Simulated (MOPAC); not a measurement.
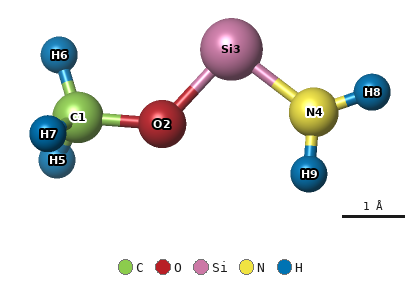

*The input geometry (ball-and-stick view, seen on its broad side; atoms are numbered from 1 in the order of the input).*

# CH5NOSi: geometry relaxation (part 1 of 2)

CH5NOSi, computed with PM6-D3, closed shell, dispersion D3, COSMO solvent chloroform (MOPAC 23.2.5).

The geometry comes from this level: GFN2-xTB.

Input file (mol.mop)
```
pm6-d3 lbfgs eps=4.71 cycles=200 threads=1 aux(precision=6)
job CH5NOSi

C
O 1 r2
Si 2 r3 1 a3
N 3 r4 2 a4 1 d4
H 1 r5 2 a5 3 d5
H 1 r6 5 a6 2 d6
H 1 r7 5 a7 6 d7
H 4 r8 3 a8 2 d8
H 4 r9 8 a9 3 d9

r2 1.380339
r3 1.654493
a3 128.058120
r4 1.705468
a4 95.240290
d4 178.433280
r5 1.093979
a5 109.302530
d5 128.546190
r6 1.094968
a6 108.661060
d6 122.470960
r7 1.094787
a7 108.583020
d7 117.855090
r8 1.003908
a8 123.397200
d8 178.032220
r9 1.010906
a9 113.119800
d9 178.495080
```

Run on 1 thread of Intel Xeon (Granite Rapids), 64 GiB of memory available, shared host.

Launch command:
```bash
mopac mol.mop
```

The program's output
```
MOPAC v23.2.5
PM6-D3 CALCULATION RESULTS

 *  PM6-D3     - CORRECT DISPERSION USING D3 METHOD
 *  EPS=4.71   - USE COSMO IMPLICIT SOLVATION MODEL
 *  LBFGS      - USE THE LBFGS GEOMETRY OPTIMIZER
 *  THREADS=1  - MULTI-THREADING NOT USED
 *  CYCLES=    - DO A MAXIMUM OF 200 STEPS
 *  AUX        - OUTPUT AUXILIARY INFORMATION
pm6-d3 lbfgs eps=4.71 cycles=200 threads=1 aux(precision=6) SYMMETRY
 job CH5NOSi

  ATOM    CHEMICAL      BOND LENGTH      BOND ANGLE     TWIST ANGLE
 NUMBER    SYMBOL       (ANGSTROMS)      (DEGREES)       (DEGREES)
   (I)                     NA:I           NB:NA:I       NC:NB:NA:I       NA    NB    NC
     1       C          0.00000000       0.0000000       0.0000000        0     0     0
     2       O          1.38033900  *    0.0000000       0.0000000        1     0     0
     3      Si          1.65449300  *  128.0581200  *    0.0000000        2     1     0
     4       N          1.70546800  *   95.2402900  *  178.4332800  *     3     2     1
     5       H          1.09397900  *  109.3025300  *  128.5461900  *     1     2     3
     6       H          1.09496800  *  108.6610600  *  122.4709600  *     1     5     2
     7       H          1.09478700  *  108.5830200  *  117.8550900  *     1     5     6
     8       H          1.00390800  *  123.3972000  *  178.0322200  *     4     3     2
     9       H          1.01090600  *  113.1198000  *  178.4950800  *     4     8     3

          CARTESIAN COORDINATES

    NO.       ATOM           X           Y           Z

     1         C          0.0000      0.0000      0.0000
     2         O          1.3803      0.0000      0.0000
     3        Si          2.4003      1.3027      0.0000
     4         N          3.8330      0.3788      0.0464
     5         H         -0.3616     -0.6434     -0.8075
     6         H         -0.4098      1.0053     -0.1428
     7         H         -0.3695     -0.3942      0.9522
     8         H          4.7519      0.7829      0.0306
     9         H          3.8442     -0.6318      0.0683

           Empirical Formula: C H5 N O Si  =     9 atoms

      MOLECULAR POINT GROUP   :   C1

      RHF CALCULATION, NO. OF DOUBLY OCCUPIED LEVELS = 12

          Geometry optimization using L-BFGS
 CYCLE:     1 TIME:   0.008 TIME LEFT:  2.00D  GRAD.:    75.821 HEAT: -30.92461
 CYCLE:     2 TIME:   0.000 TIME LEFT:  2.00D  GRAD.:    75.238 HEAT: -30.98218
 CYCLE:     3 TIME:   0.004 TIME LEFT:  2.00D  GRAD.:    30.663 HEAT: -36.39755
 CYCLE:     4 TIME:   0.004 TIME LEFT:  2.00D  GRAD.:    75.460 HEAT: -30.98042
 CYCLE:     5 TIME:   0.004 TIME LEFT:  2.00D  GRAD.:    30.640 HEAT: -36.38944
 CYCLE:     6 TIME:   0.000 TIME LEFT:  2.00D  GRAD.:    35.314 HEAT: -38.23642
 CYCLE:     7 TIME:   0.004 TIME LEFT:  2.00D  GRAD.:    52.681 HEAT: -43.91670
 CYCLE:     8 TIME:   0.004 TIME LEFT:  2.00D  GRAD.:    46.261 HEAT: -49.55584
 CYCLE:     9 TIME:   0.004 TIME LEFT:  2.00D  GRAD.:    62.865 HEAT: -45.43762
 CYCLE:    10 TIME:   0.000 TIME LEFT:  2.00D  GRAD.:    79.841 HEAT: -38.57716
 CYCLE:    11 TIME:   0.004 TIME LEFT:  2.00D  GRAD.:   379.496 HEAT:  10.15142
 CYCLE:    12 TIME:   0.004 TIME LEFT:  2.00D  GRAD.:    91.511 HEAT: -45.09808
 CYCLE:    13 TIME:   0.004 TIME LEFT:  2.00D  GRAD.:   351.753 HEAT: -5.788991
 CYCLE:    14 TIME:   0.004 TIME LEFT:  2.00D  GRAD.:   484.363 HEAT:  21.61102
 CYCLE:    15 TIME:   0.000 TIME LEFT:  2.00D  GRAD.:   112.019 HEAT: -46.39186
 CYCLE:    16 TIME:   0.004 TIME LEFT:  2.00D  GRAD.:   142.065 HEAT: -48.08271
 CYCLE:    17 TIME:   0.004 TIME LEFT:  2.00D  GRAD.:   164.412 HEAT: -46.23475
 CYCLE:    18 TIME:   0.004 TIME LEFT:  2.00D  GRAD.:   132.590 HEAT: -44.40933
 CYCLE:    19 TIME:   0.000 TIME LEFT:  2.00D  GRAD.:   205.356 HEAT: -33.26664
 CYCLE:    20 TIME:   0.004 TIME LEFT:  2.00D  GRAD.:   354.323 HEAT:  1.240261
 CYCLE:    21 TIME:   0.004 TIME LEFT:  2.00D  GRAD.:   212.810 HEAT: -10.59060
 CYCLE:    22 TIME:   0.004 TIME LEFT:  2.00D  GRAD.:   195.991 HEAT: -36.25535
 CYCLE:    23 TIME:   0.000 TIME LEFT:  2.00D  GRAD.:   290.139 HEAT: -11.12061
 CYCLE:    24 TIME:   0.004 TIME LEFT:  2.00D  GRAD.:   240.652 HEAT: -28.90213
 CYCLE:    25 TIME:   0.008 TIME LEFT:  2.00D  GRAD.:   106.189 HEAT: -52.69432
 CYCLE:    26 TIME:   0.000 TIME LEFT:  2.00D  GRAD.:   104.749 HEAT: -53.58174
 CYCLE:    27 TIME:   0.004 TIME LEFT:  2.00D  GRAD.:    73.964 HEAT: -61.42259
 CYCLE:    28 TIME:   0.004 TIME LEFT:  2.00D  GRAD.:    59.526 HEAT: -61.57300
 CYCLE:    29 TIME:   0.004 TIME LEFT:  2.00D  GRAD.:    55.298 HEAT: -63.35375
 CYCLE:    30 TIME:   0.004 TIME LEFT:  2.00D  GRAD.:    37.235 HEAT: -64.40150
 CYCLE:    31 TIME:   0.000 TIME LEFT:  2.00D  GRAD.:    45.969 HEAT: -64.57265
 CYCLE:    32 TIME:   0.004 TIME LEFT:  2.00D  GRAD.:    15.429 HEAT: -66.44865
 CYCLE:    33 TIME:   0.004 TIME LEFT:  2.00D  GRAD.:    13.986 HEAT: -66.75250
 CYCLE:    34 TIME:   0.000 TIME LEFT:  2.00D  GRAD.:    10.482 HEAT: -67.02633
 CYCLE:    35 TIME:   0.004 TIME LEFT:  2.00D  GRAD.:    11.008 HEAT: -67.40076
 CYCLE:    36 TIME:   0.004 TIME LEFT:  2.00D  GRAD.:     8.690 HEAT: -67.46778
 CYCLE:    37 TIME:   0.004 TIME LEFT:  2.00D  GRAD.:     4.918 HEAT: -67.59114
 CYCLE:    38 TIME:   0.004 TIME LEFT:  2.00D  GRAD.:     2.597 HEAT: -67.58625
 CYCLE:    39 TIME:   0.004 TIME LEFT:  2.00D  GRAD.:     0.805 HEAT: -67.59243

 -------------------------------------------------------------------------------
 pm6-d3 lbfgs eps=4.71 cycles=200 threads=1 aux(precision=6) SYMMETRY
 job CH5NOSi

     HERBERTS TEST WAS SATISFIED IN BFGS
     SCF FIELD WAS ACHIEVED

                              PM6-D3 CALCULATION

          FINAL HEAT OF FORMATION =        -67.59243 KCAL/MOL =    -282.80673 KJ/MOL
          VAN DER WAALS AREA      =        117.92 SQUARE ANGSTROMS

          DIELECTRIC ENERGY       =         -0.30469 EV
          COSMO AREA              =        117.92 SQUARE ANGSTROMS
          COSMO VOLUME            =        103.29 CUBIC ANGSTROMS

          GRADIENT NORM           =          0.80523          =       0.26841 PER ATOM
          IONIZATION POTENTIAL    =          8.669488 EV
          HOMO LUMO ENERGIES (EV) =         -8.669  0.370
          NO. OF FILLED LEVELS    =         12
          MOLECULAR WEIGHT        =         75.1421         POINT GROUP:  C1

          MOLECULAR DIMENSIONS (Angstroms)

            Atom       Atom       Distance
            H     9    H     6     5.82774
            H     8    H     5     3.21181
            H     8    H     7     1.70646

          SCF CALCULATIONS        =         41

          WALL-CLOCK TIME         =      0.133 SECONDS
          COMPUTATION TIME        =      0.130 SECONDS

  ATOM    CHEMICAL      BOND LENGTH      BOND ANGLE     TWIST ANGLE
 NUMBER    SYMBOL       (ANGSTROMS)      (DEGREES)       (DEGREES)
   (I)                     NA:I           NB:NA:I       NC:NB:NA:I       NA    NB    NC
     1       C          0.00000000       0.0000000       0.0000000        0     0     0
     2       O          1.42837390  *    0.0000000       0.0000000        1     0     0
     3      Si          1.45773794  *  180.0028076  *    0.0000000        2     1     0
     4       N          1.69280249  *  179.9392413  *   -0.5448114  *     3     2     1
     5       H          1.09706594  *  107.6231462  *  127.0405583  *     1     2     3
     6       H          1.09740446  *  111.1373599  *  117.4978928  *     1     5     2
     7       H          1.09685105  *  111.3326863  *  124.7064649  *     1     5     6
     8       H          1.01977053  *  125.3948866  * -179.8363618  *     4     3     2
     9       H          1.01760114  *  107.3790492  * -179.8729218  *     4     8     3

                             CARTESIAN COORDINATES

   1    C        0.000000000     0.000000000     0.000000000
   2    O        1.428373898     0.000000000     0.000000000
   3   Si        2.886111832    -0.000071431     0.000000000
   4    N        4.578913276    -0.001949414     0.000017069
   5    H       -0.332142124    -0.629836047    -0.834590818
   6    H       -0.330609557     1.038103515    -0.131662337
   7    H       -0.333274175    -0.405462678     0.963125417
   8    H        5.170494861     0.828672423    -0.005507316
   9    H        5.193621415    -0.812868016     0.007567618

           Empirical Formula: C H5 N O Si  =     9 atoms

      MOLECULAR POINT GROUP   :   C1

                  EIGENVALUES
 -31.13215 -29.95498 -25.35839 -18.23283 -16.35536 -16.35105 -16.27760 -14.52620
 -12.35401 -12.34754 -10.32785  -8.66949   0.37035   0.88461   1.08290   1.09036
   2.25580   2.83711   2.90752   3.38060   5.41332   5.41771   5.53131   5.94952
   7.11356   7.68890

              NET ATOMIC CHARGES AND DIPOLE CONTRIBUTIONS

  ATOM NO.   TYPE          CHARGE      No. of ELECS.   s-Pop       p-Pop       d-Pop
    1          C          -0.189464        4.1895     1.10319     3.08627
    2          O          -0.188630        6.1886     1.61475     4.57388
    3         Si          -0.075193        4.0752     1.76658     1.11891     1.18970
    4          N          -0.515482        5.5155     1.49453     4.02095
    5          H           0.155484        0.8445     0.84452
    6          H           0.156196        0.8438     0.84380
    7          H           0.155510        0.8445     0.84449
    8          H           0.250944        0.7491     0.74906
    9          H           0.250636        0.7494     0.74936
 DIPOLE           X         Y         Z       TOTAL
 POINT-CHG.    -1.934     0.031    -0.000     1.934
 HYBRID         1.491    -0.002     0.003     1.491
 SUM           -0.443     0.028     0.003     0.444

          ATOMIC ORBITAL ELECTRON POPULATIONS

     Atom    s        px        py        pz      x^2-y^2     xz        z^2       yz        xy
    1  C   1.10319   0.76947   1.15851   1.15829
    2  O   1.61475   1.27761   1.64583   1.65045
    3 Si   1.76658   0.49039   0.21597   0.41254   0.44413   0.33470   0.18615   0.00000   0.22472
    4  N   1.49453   1.25603   1.16436   1.60056
    5  H   0.84452
    6  H   0.84380
    7  H   0.84449
    8  H   0.74906
    9  H   0.74936

 *                    *
 * JOB ENDED NORMALLY *
 *                    *

 TOTAL JOB TIME:             0.13 SECONDS

 == MOPAC DONE ==
```

Trajectory as extended XYZ (Å, eV, eV/Å), 22 of the 39 frames kept, from step=0 to step=38
```
9
Properties=species:S:1:pos:R:3 step=0 energy=-1.34102
C     0.0000    0.0000    0.0000
O     1.3803    0.0000    0.0000
Si    2.4003    1.3027    0.0000
N     3.8330    0.3788    0.0464
H    -0.3616   -0.6434   -0.8075
H    -0.4098    1.0053   -0.1428
H    -0.3695   -0.3942    0.9522
H     4.7519    0.7829    0.0306
H     3.8442   -0.6318    0.0683
9
Properties=species:S:1:pos:R:3 step=2 energy=-1.57835
C     0.0000    0.0000    0.0000
O     1.4170    0.0000    0.0000
Si    2.5252    1.3006    0.0000
N     4.0310    0.4263    0.0470
H    -0.3588   -0.6481   -0.8139
H    -0.4190    1.0096   -0.1393
H    -0.3565   -0.4036    0.9601
H     4.9413    0.8781    0.0290
H     4.1094   -0.5828    0.0708
9
Properties=species:S:1:pos:R:3 step=4 energy=-1.57800
C     0.0000    0.0000    0.0000
O     1.4169    0.0000    0.0000
Si    2.5256    1.3008    0.0000
N     4.0314    0.4256    0.0470
H    -0.3588   -0.6481   -0.8139
H    -0.4190    1.0096   -0.1393
H    -0.3565   -0.4035    0.9601
H     4.9419    0.8770    0.0291
H     4.1093   -0.5835    0.0708
9
Properties=species:S:1:pos:R:3 step=5 energy=-1.65809
C     0.0000    0.0000    0.0000
O     1.4239    0.0000    0.0000
Si    2.5801    1.2709    0.0000
N     4.1198    0.4508    0.0464
H    -0.3548   -0.6495   -0.8161
H    -0.4222    1.0093   -0.1352
H    -0.3451   -0.4086    0.9636
H     5.0148    0.9374    0.0268
H     4.2519   -0.5520    0.0717
9
Properties=species:S:1:pos:R:3 step=7 energy=-2.14894
C     0.0000    0.0000    0.0000
O     1.4615    0.0000    0.0000
Si    2.8209    0.6993    0.0000
N     4.3596   -0.0380    0.0369
H    -0.2707   -0.6589   -0.8393
H    -0.3828    1.0205   -0.0698
H    -0.2230   -0.4348    0.9938
H     5.2487    0.5238    0.0096
H     4.8177   -0.9440    0.0690
```
